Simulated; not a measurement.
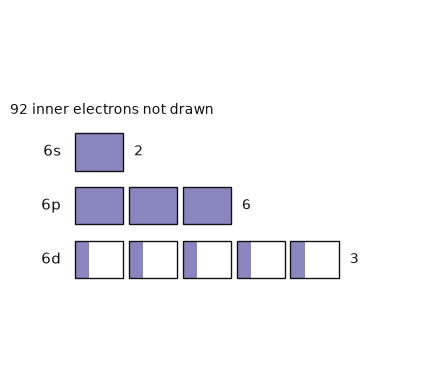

*The outer shells as the input fills them: a box for each of the 2l + 1 orbitals, shaded by the share of the shell that is filled, with the electron count at the right.*

# Mc¹²⁺: atomic calculation

The moscovium ion Mc¹²⁺ in the configuration [Rn] 5f14 6d3 (high spin). Computed at this level: scalar-relativistic Kohn-Sham, PBE, spin-polarised, spherical densities, finite nucleus (the in-house radial solver).

## Input
```
Z 115
configuration [Rn] 5f14 6d3
relativity scalar-relativistic
functional pbe,pbe
spin polarised
nucleus finite rms 6.1036 fm
c 137.035999084
```

Energies in input and log are in hartree, lengths in bohr (the nuclear radius in fm).

## Log
```
1s      1   1.0000       -7608.79652049
2s      1   1.0000       -1576.06524050
2p      1   3.0000       -1161.70674923
3s      1   1.0000        -430.50760128
3p      1   3.0000        -320.40758955
3d      1   5.0000        -257.34681483
4s      1   1.0000        -129.77670322
4p      1   3.0000         -94.19601282
4d      1   5.0000         -70.23228887
4f      1   7.0000         -48.50079102
5s      1   1.0000         -39.77717626
5p      1   3.0000         -27.83573788
5d      1   5.0000         -18.99428258
5f      1   7.0000         -10.94903942
6s      1   1.0000         -13.22581808
6p      1   3.0000          -9.71881897
6d      1   3.0000          -6.98775675
1s      2   1.0000       -7608.79665810
2s      2   1.0000       -1576.05715580
2p      2   3.0000       -1161.69884608
3s      2   1.0000        -430.50389400
3p      2   3.0000        -320.40394068
3d      2   5.0000        -257.34054169
4s      2   1.0000        -129.76941405
4p      2   3.0000         -94.18980546
4d      2   5.0000         -70.22482653
4f      2   7.0000         -48.49358588
5s      2   1.0000         -39.76093036
5p      2   3.0000         -27.82148423
5d      2   5.0000         -18.97967052
5f      2   7.0000         -10.92460579
6s      2   1.0000         -13.16776595
6p      2   3.0000          -9.61694497
6d      2   0.0000          -6.86505422
Etot -50387.96663362888
Ekin 68391.56863515504
Encl -135077.87814695595
Eh 17009.81941283004
Exc -711.4765346580085
err 1.1511506819958042e-08
it 15
```

## Orbitals

| orbital | occupation | energy (eV) | ⟨r⟩ (bohr) | outer maximum (bohr) |
| --- | --- | --- | --- | --- |
| 1s down | 1 | −207045.9 | 0.009300 | 0.00488 |
| 1s up | 1 | −207045.9 | 0.009300 | 0.00488 |
| 2s up | 1 | −42886.9 | 0.03910 | 0.0325 |
| 2s down | 1 | −42886.7 | 0.03910 | 0.0325 |
| 2p up | 3 | −31611.7 | 0.04012 | 0.0307 |
| 2p down | 3 | −31611.4 | 0.04012 | 0.0307 |
| 3s up | 1 | −11714.7 | 0.1025 | 0.0946 |
| 3s down | 1 | −11714.6 | 0.1025 | 0.0946 |
| 3p up | 3 | −8718.7 | 0.1131 | 0.104 |
| 3p down | 3 | −8718.6 | 0.1131 | 0.104 |
| 3d up | 5 | −7002.8 | 0.1048 | 0.0866 |
| 3d down | 5 | −7002.6 | 0.1048 | 0.0866 |
| 4s up | 1 | −3531.4 | 0.2185 | 0.210 |
| 4s down | 1 | −3531.2 | 0.2185 | 0.210 |
| 4p up | 3 | −2563.2 | 0.2478 | 0.238 |
| 4p down | 3 | −2563.0 | 0.2478 | 0.238 |
| 4d up | 5 | −1911.1 | 0.2561 | 0.241 |
| 4d down | 5 | −1910.9 | 0.2561 | 0.241 |
| 4f up | 7 | −1319.8 | 0.2424 | 0.202 |
| 4f down | 7 | −1319.6 | 0.2424 | 0.202 |
| 5s up | 1 | −1082.4 | 0.4289 | 0.417 |
| 5s down | 1 | −1082.0 | 0.4290 | 0.417 |
| 5p up | 3 | −757.449 | 0.4997 | 0.481 |
| 5p down | 3 | −757.061 | 0.4997 | 0.482 |
| 5d up | 5 | −516.861 | 0.5606 | 0.528 |
| 5d down | 5 | −516.463 | 0.5603 | 0.528 |
| 6s up | 1 | −359.893 | 0.8485 | 0.813 |
| 6s down | 1 | −358.313 | 0.8450 | 0.811 |
| 5f up | 7 | −297.939 | 0.6472 | 0.575 |
| 5f down | 7 | −297.274 | 0.6451 | 0.574 |
| 6p up | 3 | −264.463 | 1.025 | 0.976 |
| 6p down | 3 | −261.690 | 1.021 | 0.972 |
| 6d up | 3 | −190.147 | 1.234 | 1.16 |
| 6d down | 0 | −186.808 | 1.234 | 1.16 |

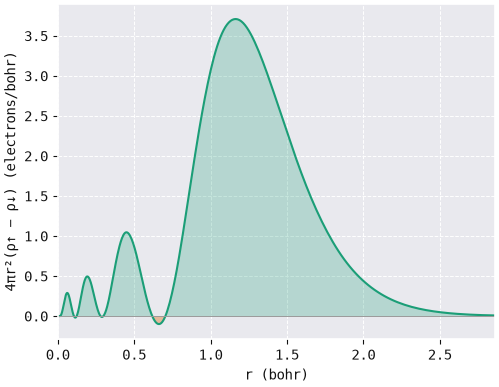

*The radial spin density.*

The curve integrates to 3 unpaired electrons, held by 6d (+3). Its largest value, 3.71 electrons/bohr, lies near r = 1.2 bohr. Regions of the opposite sign hold 0.0060 electrons in all, from the polarisation of filled shells.

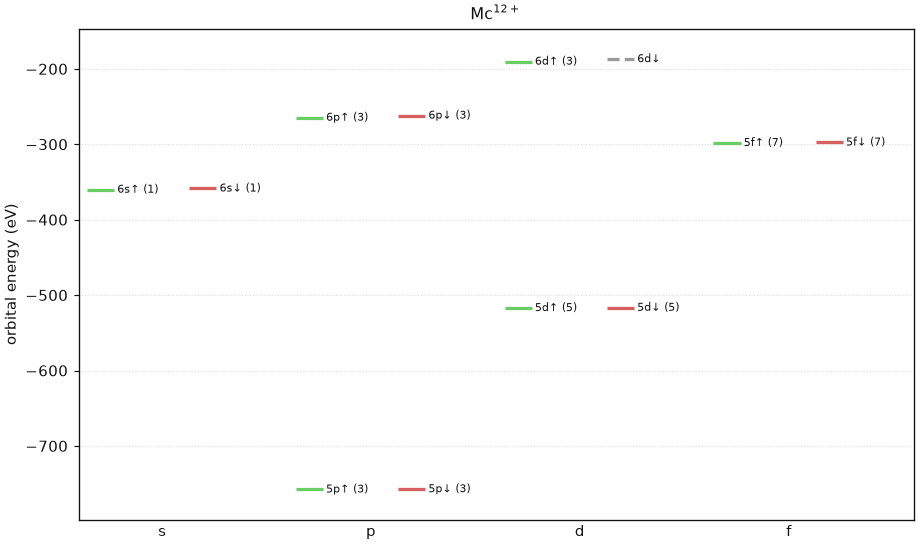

*The outer levels are drawn by angular momentum (occupations in brackets, up spins at the left of each column and down spins at the right, empty levels dashed).*

The highest occupied level is 6d up at −190.1 eV. The highest 5 occupied levels, from the top down, are 6d up (−190.1 eV), 6p down (−261.7 eV), 6p up (−264.5 eV), 5f down (−297.3 eV), 5f up (−297.9 eV). The lowest empty level drawn is 6d down at −186.8 eV. The largest exchange splitting (down less up) among the shells drawn in both spins is that of 6d, 3.34 eV.

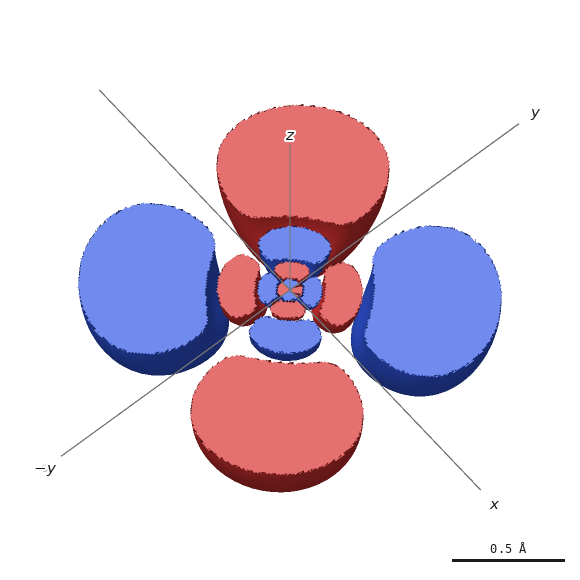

*The 6d(xy) orbital of down spin. The surface of constant |ψ| that holds about 80 % of the electron is drawn, blue where ψ is positive and red where it is negative, with the half in front of the xy plane cut away and the cut face painted. The radial function comes from the spherical calculation and is multiplied by a real spherical harmonic; the overall sign is chosen so that the largest lobe of P(r) is positive; at the scalar-relativistic level it is the large component.*

It has the nodal planes xz and yz and 3 radial nodes, at r = 0.114, 0.288 and 0.660 bohr. The outermost maximum of P² lies at 1.16 bohr, ⟨r⟩ = 1.23 bohr, 90 % of the charge lies within 1.74 bohr, and the eigenvalue is −186.8 eV (the orbital is empty).

## Summary

| quantity | value |
| --- | --- |
| outcome | converged |
| total energy | −50387.9666 hartree |
| kinetic energy | 68391.5686 hartree |
| electron–nucleus energy | −135077.8781 hartree |
| Hartree energy | 17009.8194 hartree |
| exchange–correlation energy | −711.476535 hartree |
| radius at density 0.001 e/bohr³ | 2.45 bohr |
| SCF iterations | 15 |
| hardware | 1 CPU thread, shared host |

The run behind this took 0.28 s (wall time) on one thread (processor not recorded).
